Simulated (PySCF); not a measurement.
**MP2/STO-3G run of SiO2 (SMILES O=[Si]=O)**

Aim: the vertical ionisation energy of SiO2 at MP2/STO-3G, from 2 runs. Input form: a Python script.

Program for the calculation: PySCF 2.14.0.

7 further runs of the same task are left out: 7 set aside as unsound or not needed.

## (1) The structure to begin with

SiO2 has 3 atoms, charge 0, and is taken as a singlet. As SMILES, `O=[Si]=O`. The coordinates come from a PBE0-D4/def2-TZVP relaxation.

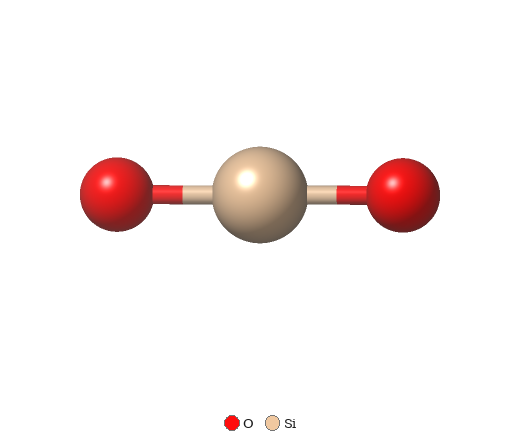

Viewed from a chosen angle; oxygen red, silicon light orange.

## (2) A single-point energy at MP2/STO-3G

Contents of calc.py:

```python
from pyscf import gto, mp

mol = gto.Mole()
mol.atom = '''
O      1.318519     2.323607     0.980314
Si    -0.000019     0.000000     0.000000
O     -1.318519    -2.323626    -0.980314
'''
mol.basis = 'sto-3g'
mol.unit = 'bohr'
mol.verbose = 4
mol.max_memory = 1860
mol.build()

hf = mol.RHF()
hf.conv_tol = 1e-10
hf.kernel()
if not hf.converged:
    hf = hf.newton().run(hf.mo_coeff, hf.mo_occ)

pt = mp.MP2(hf, frozen=7).run()
etot = pt.e_tot
print('E = %.10f Eh' % etot)
```

Started as:

```sh
OMP_NUM_THREADS=1 python calc.py
```

Standard output:

```text
PySCF version 2.14.0

[INPUT] num. atoms = 3
[INPUT] num. electrons = 30
[INPUT] charge = 0
[INPUT] spin (= nelec alpha-beta = 2S) = 0
[INPUT] symmetry False subgroup None
[INPUT] Mole.unit = bohr
[INPUT] Symbol           X                Y                Z      unit          X                Y                Z       unit  Magmom
[INPUT]  1 O      0.697730206965   1.229599871534   0.518759828346 AA    1.318519000000   2.323607000000   0.980314000000 Bohr   0.0
[INPUT]  2 Si    -0.000010054367   0.000000000000   0.000000000000 AA   -0.000019000000   0.000000000000   0.000000000000 Bohr   0.0
[INPUT]  3 O     -0.697730206965  -1.229609925901  -0.518759828346 AA   -1.318519000000  -2.323626000000  -0.980314000000 Bohr   0.0

nuclear repulsion = 89.9564417345765
number of shells = 11
number of NR pGTOs = 57
number of NR cGTOs = 19
basis = sto-3g
ecp = {}

******** <class 'pyscf.scf.hf.RHF'> ********
method = RHF
initial guess = minao
damping factor = 0
level_shift factor = 0
DIIS = <class 'pyscf.scf.diis.CDIIS'>
diis_start_cycle = 1
diis_space = 8
diis_damp = 0
SCF conv_tol = 1e-10
SCF conv_tol_grad = None
SCF max_cycles = 50
direct_scf = True
direct_scf_tol = 1e-13
Set gradient conv threshold to 1e-05
Initial guess from minao.
init E= -433.164637827199
  HOMO = -0.442110719817957  LUMO = -0.0105210837445652  gap/eV = 11.74415
cycle= 1 E= -432.886908306848  delta_E= 0.278  |g|= 0.775  |ddm|= 2.75
  HOMO = -0.143194426394691  LUMO = 0.276296174047246  gap/eV = 11.41492
cycle= 2 E= -433.03872113327  delta_E= -0.152  |g|= 0.528  |ddm|= 1.92
  HOMO = -0.281640257328972  LUMO = 0.287834711758655  gap/eV = 15.49620
cycle= 3 E= -433.136160765522  delta_E= -0.0974  |g|= 0.0201  |ddm|= 0.71
  HOMO = -0.287786844583234  LUMO = 0.297446955485878  gap/eV = 15.92502
cycle= 4 E= -433.13643618465  delta_E= -0.000275  |g|= 0.00578  |ddm|= 0.0596
  HOMO = -0.286651584634909  LUMO = 0.295556473132733  gap/eV = 15.84269
cycle= 5 E= -433.136464299331  delta_E= -2.81e-05  |g|= 0.00217  |ddm|= 0.0169
  HOMO = -0.286780869474664  LUMO = 0.295142805582738  gap/eV = 15.83495
cycle= 6 E= -433.136469616541  delta_E= -5.32e-06  |g|= 0.000153  |ddm|= 0.0106
  HOMO = -0.286819172394156  LUMO = 0.295134084550343  gap/eV = 15.83575
cycle= 7 E= -433.136469629741  delta_E= -1.32e-08  |g|= 1.97e-05  |ddm|= 0.000472
  HOMO = -0.286821753347002  LUMO = 0.295140646083111  gap/eV = 15.83600
cycle= 8 E= -433.136469629827  delta_E= -8.66e-11  |g|= 1e-05  |ddm|= 3.34e-05
  HOMO = -0.286821869790641  LUMO = 0.295141044390546  gap/eV = 15.83602
cycle= 9 E= -433.136469629862  delta_E= -3.44e-11  |g|= 4.36e-07  |ddm|= 1.33e-05
  HOMO = -0.286821930210686  LUMO = 0.295141200021903  gap/eV = 15.83602
Extra cycle  E= -433.136469629863  delta_E= -7.96e-13  |g|= 3.38e-07  |ddm|= 9.1e-07
converged SCF energy = -433.136469629863

******** <class 'pyscf.mp.mp2.RMP2'> ********
nocc = 8, nmo = 12
frozen orbitals 7
E(RMP2) = -433.34366566248  E_corr = -0.207196032617543
E(SCS-RMP2) = -433.333234782101  E_corr = -0.196765152238494
E_corr(same-spin) = -0.0598501002721821
E_corr(oppo-spin) = -0.147345932345361
E = -433.3436656625 Eh
```

It took 0.79 s on 1 thread of Arm Neoverse V1, shared host; peak memory 0.12 GiB.

## (3) The doublet cation, same level

Contents of input.py:

```python
from pyscf import gto, mp

mol = gto.Mole()
mol.atom = '''
O        0.697730       1.229600       0.518760
Si      -0.000010       0.000000       0.000000
O       -0.697730      -1.229610      -0.518760
'''
mol.spin = 1
mol.basis = 'sto-3g'
mol.charge = 1
mol.verbose = 3
mol.max_memory = 1860
mol.build()

hf = mol.UHF()
hf.conv_tol = 1e-10
hf.kernel()
if not hf.converged:
    hf = hf.newton().run(hf.mo_coeff, hf.mo_occ)

pt = mp.MP2(hf, frozen=7).run()
etot = pt.e_tot
print(f'total energy: {etot:.8f} hartree')
```

Started as:

```sh
OMP_NUM_THREADS=1 python input.py
```

Standard output:

```text
converged SCF energy = -432.956231074204  <S^2> = 1.2257953  2S+1 = 2.4296463
E(UMP2) = -433.066879500641  E_corr = -0.110648426436266
E(SCS-UMP2) = -433.060963423149  E_corr = -0.104732348944675
total energy: -433.06687950 hartree
```

Run time: 1.2 s. Hardware: 1 thread of Arm Neoverse V1, shared host; peak memory 0.12 GiB.

## (4) Results

Level: MP2/STO-3G, 7 core orbitals frozen.

```
                                                                  quantity          value
                                                singlet SiO2: total energy  -433.34367 Eh
                        singlet SiO2: dipole moment (Hartree–Fock density)         0.00 D
                         singlet SiO2: HOMO energy (Hartree–Fock orbitals)       -7.80 eV
                         singlet SiO2: LUMO energy (Hartree–Fock orbitals)        8.03 eV
                       singlet SiO2: HOMO–LUMO gap (Hartree–Fock orbitals)       15.84 eV
                 singlet SiO2: correlation energy (7 core orbitals frozen)     -207.2 mEh
                                              doublet cation: total energy  -433.06688 Eh
doublet cation: HOMO energy (Hartree–Fock orbitals) (highest over α and β)      -17.28 eV
 doublet cation: LUMO energy (Hartree–Fock orbitals) (lowest over α and β)       -2.57 eV
               doublet cation: correlation energy (7 core orbitals frozen)     -110.6 mEh
                         doublet cation: ⟨S²⟩ of the reference determinant          1.226
                        vertical ionisation energy (to the doublet cation)       7.532 eV
```

Removing an electron at fixed nuclei costs 7.53 eV (727 kJ/mol). In a minimal basis such a difference can be off by several eV, whatever the method. ⟨S²⟩ (doublet cation) is 1.23 where a pure doublet has 0.75: the reference is spin-contaminated.
